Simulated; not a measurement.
C$_{2}$H$_{9}$AlAs (charge +1)

Input file:

```
crystal:
  periodic: [false, false, false]
  atoms:
    - symbol: C
      position_ang: [0.440614, -1.973805, -2.440020]
    - symbol: C
      position_ang: [2.082829, -1.822641, 0.842338]
    - symbol: Al
      position_ang: [1.007764, -1.382479, -0.695968]
    - symbol: As
      position_ang: [-0.115458, 0.936433, -0.215881]
    - symbol: H
      position_ang: [0.725105, -1.249375, -3.222816]
    - symbol: H
      position_ang: [0.896181, -2.944886, -2.693532]
    - symbol: H
      position_ang: [-0.656171, -2.089703, -2.487364]
    - symbol: H
      position_ang: [1.468859, -1.895213, 1.756798]
    - symbol: H
      position_ang: [2.591967, -2.789783, 0.698727]
    - symbol: H
      position_ang: [2.855744, -1.056805, 1.028177]
    - symbol: H
      position_ang: [-1.072317, 1.492789, -1.237518]
    - symbol: H
      position_ang: [0.825219, 2.099232, -0.027961]
    - symbol: H
      position_ang: [-0.935586, 1.033862, 1.044912]
basis:
  gaussian:
    orbitals: def2-TZVPD
total_charge: 1
hamiltonian:
  xc: pbe0
output:
  forces: true
  orbitals: {seedname: orbitals}
```

Run with:

```sh
dft run input.yaml --threads 2 --pin off --max-ram 4350MiB --events-out events.jsonl --progress --plain --runs-dir runs
```

Geometry: B3LYP-D3(BJ)/def2-SVP.

The calculation used isolated molecule in a Gaussian basis; Kohn-Sham density functional theory, functional PBE0.

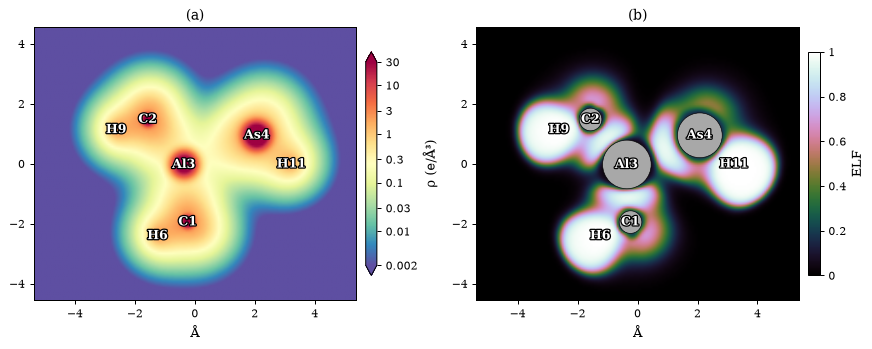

Figure 1. (a) total electron density; (b) ELF on the plane of atoms C1, Al3 and As4. Grey discs cover the atomic cores in the ELF map.

Question: What do the fields say about this system?

Answer:
- The section cuts through C, Al, As and H sites.
- C–Al (1.93 Å): the density is about 0.75 e/Å³ at the midpoint; the ELF peaks at about 0.95 between the atoms; a polar covalent bond.
- Al–As (2.62 Å): ρ at the midpoint is about 0.4 e/Å³, with its minimum of 0.27 e/Å³ about 0.9 Å from Al; the ELF peaks at about 0.95 between the atoms; localised, covalent bonding.
- C–H (1.10 Å): ρ is about 1.9 e/Å³ halfway; the ELF climbs to about 1 towards the hydrogen, as it does in any bond to H (an ordinary covalent bond to hydrogen).
- As–H (1.51 Å): ρ is about 1.2 e/Å³ halfway; the ELF climbs to about 1 towards the hydrogen.

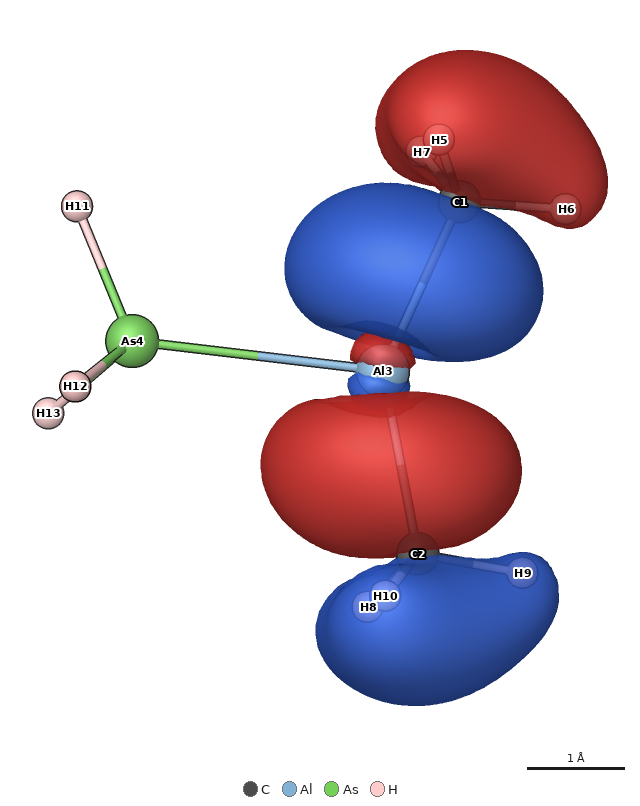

Figure 2. The HOMO at ±0.08 Å⁻³ᐟ² (blue and red are the two phases), seen across its widest extent.

Question: What is the character of this orbital?

Answer: Its weight (Hirshfeld) is mainly on C2 (about 30 %), C1 (about 30 %) and Al3 (about 20 %). Its energy is −12.70 eV.

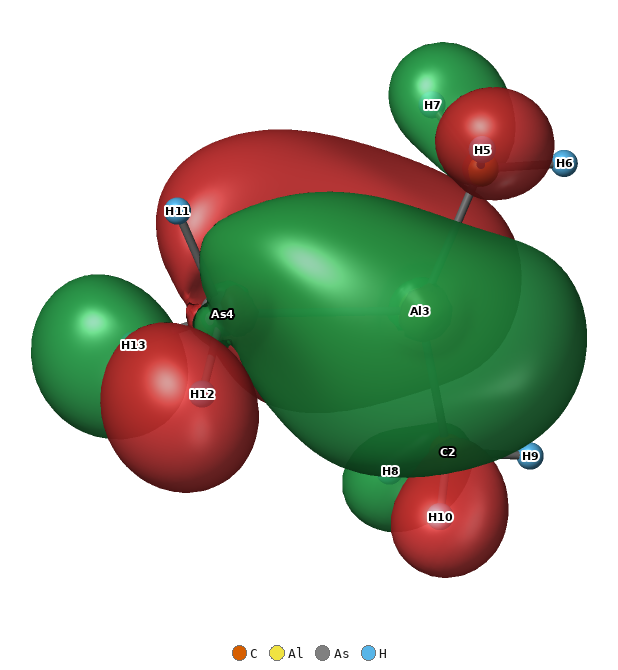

Figure 3. The LUMO at ±0.05 Å⁻³ᐟ² (green and red are the two phases), seen at a tilt.

Question: Where does this orbital lie, and at what energy?

Answer: It lies mainly on Al3 (about 50 %) and As4 (about 25 %). Its energy is −6.12 eV.

The run behind this (13 atoms in its input) took 6.6 s on 2 threads of Intel Xeon Gold 6455B (Sapphire Rapids). The host was shared with other jobs. The program was a development build.
